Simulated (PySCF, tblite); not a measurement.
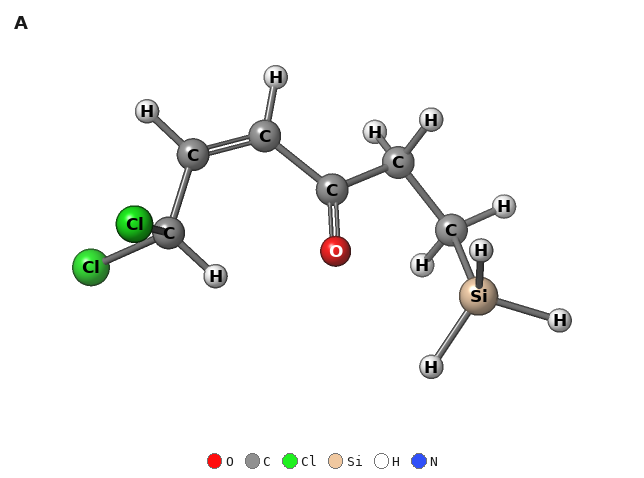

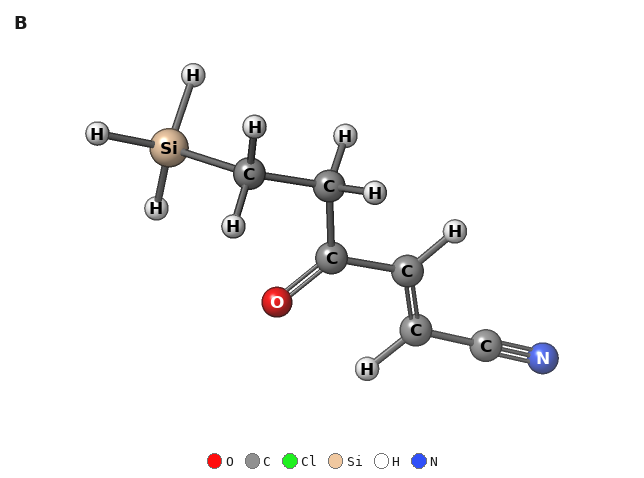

Two related species, optimised with GFN2-xTB; properties computed with PySCF 2.14.0. Both: charge 0, singlet.

What are A and B?

A is C6H10Cl2OSi (O=C(/C=C\C(Cl)Cl)CC[SiH3]), B is C6H9NOSi (N#C/C=C/C(=O)CC[SiH3]).

Compare them. With PBE0/pcSseg-1: dipole moment (D), HOMO–LUMO gap (eV), HOMO energy (Kohn–Sham orbital) (eV), shielding of Si (ppm), Hirshfeld charge of Si (e), IAO charge of Si (e). With GFN2-xTB: mean Si–C length (Å), mean Si–H length (Å).

| quantity | A | B |
| --- | --- | --- |
| dipole moment (D) | 3.98 | 3.40 |
| HOMO–LUMO gap (eV) | 5.35 | 5.12 |
| HOMO energy (Kohn–Sham orbital) (eV) | −7.88 | −8.11 |
| shielding of Si (ppm) | 422.3 | 420.4 |
| Hirshfeld charge of Si (e) | 0.28 | 0.31 |
| IAO charge of Si (e) | 0.61 | 0.60 |
| mean Si–C length (Å) | 1.915 | 1.908 |
| mean Si–H length (Å) | 1.465 | 1.463 |

Each is one conformer, and GFN2-xTB frequency runs at these geometries show minima.

The geometry is semi-empirical. Around Si such bond lengths and angles can be off by a tenth of an ångström or more and by several degrees, and values that hang on the shape move with them.

Wall-clock times with 18 to 20 atoms in the input: PBE0/pcSseg-1 NMR shielding in PySCF (2 runs), 89 s to 1.9 min each. They ran on one thread of Arm Neoverse N1. The hosts were shared with other jobs.
